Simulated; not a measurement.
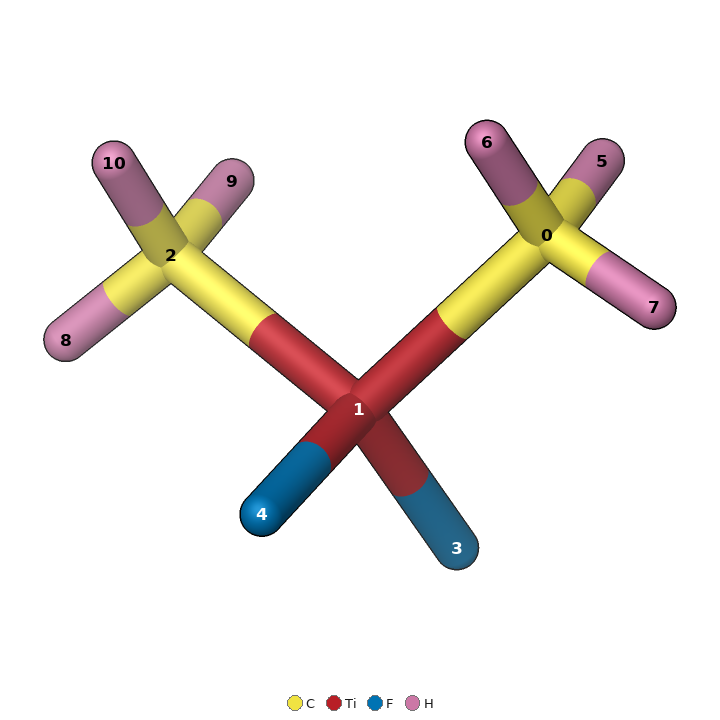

The structure as it stands in the input. Atoms are numbered from 0, in the order of the input.

Input:

```yaml
crystal:
  periodic: [false, false, false]
  atoms:
    - {symbol: C, position_ang: [-1.578840, 0.442831, 0.294512]}
    - {symbol: Ti, position_ang: [0.111044, 0.172791, -0.829590]}
    - {symbol: C, position_ang: [1.496255, -0.612886, 0.457342]}
    - {symbol: F, position_ang: [-0.230126, -1.013881, -2.079060]}
    - {symbol: F, position_ang: [0.678999, 1.742968, -1.375308]}
    - {symbol: H, position_ang: [-1.904292, -0.518351, 0.704515]}
    - {symbol: H, position_ang: [-1.368283, 1.137778, 1.113395]}
    - {symbol: H, position_ang: [-2.377752, 0.855412, -0.329829]}
    - {symbol: H, position_ang: [2.434011, -0.799510, -0.075646]}
    - {symbol: H, position_ang: [1.122690, -1.556601, 0.866929]}
    - {symbol: H, position_ang: [1.681595, 0.092549, 1.273340]}
basis:
  gaussian: {orbitals: "6-31G*"}
hamiltonian: {xc: {name: revPBE}, dispersion: d3bj}
md: {timestep: 0.5 fs, n_steps: 30, ensemble: nvt_langevin, temperature: 300, initial_velocities: maxwell_boltzmann, friction: 0.01, seed: 302}
```

It was started with:

```sh
dft run in.yaml --threads 4 --pin off --events-out ev --progress --plain --max-ram 10444MiB
```

Result (its end):

```
mean field -30717.95939865 eV, -1128.8641865197 hartree, gradient 1.5e-5 eV, S^2 0.000000; 1 other end points of the search recorded, 0 dependent functions left out
the calculation of the forces begins
reference -30717.95950382 eV, -1128.8641903845 hartree; 29, 29 occupied and 79, 79 virtual orbitals, 1264 factors
md step    30: t =    15.00 fs  T =   222.3 K  F+E_penalty+E_count = -30718.45871324 eV  E_kin = 0.316013 eV  (32 SCF iters)
Total energy: -30718.45881840 eV, -1128.8825398571 hartree
Atom 0 at    -1.551292     0.393719     0.293374 Å, force    -0.055881     0.550367     0.672075 eV/Å
Atom 1 at     0.153737     0.172658    -0.827577 Å, force    -0.085269    -0.257720    -0.648625 eV/Å
Atom 2 at     1.542356    -0.613753     0.454765 Å, force    -1.418662    -1.248583    -0.429587 eV/Å
Atom 3 at    -0.287432    -1.016850    -2.098235 Å, force     0.378860     0.561523     0.527030 eV/Å
Atom 4 at     0.616939     1.779213    -1.369836 Å, force    -0.031962    -0.014890    -0.098456 eV/Å
Atom 5 at    -1.926079    -0.547171     0.727834 Å, force     0.100800    -0.113552     0.116880 eV/Å
Atom 6 at    -1.407763     1.163736     1.111699 Å, force    -0.102111    -0.546808    -0.555377 eV/Å
Atom 7 at    -2.325094     0.751300    -0.403617 Å, force    -0.163060     0.212736    -0.102146 eV/Å
Atom 8 at     2.393371    -1.110623    -0.002169 Å, force     0.352977    -0.426637    -0.466494 eV/Å
Atom 9 at     0.758719    -1.424283     0.742091 Å, force     1.075340     0.660600     0.114562 eV/Å
Atom 10 at     1.914426    -0.099279     1.320873 Å, force    -0.051031     0.622962     0.870137 eV/Å
Dipole moment:     0.013256    -0.073391     0.264187 e Å
```

The run converged.

The run behind this (11 atoms in its input) needed 46 s (wall time) on 4 threads of Arm Neoverse V1. The host was shared with other jobs. The program was a development build.
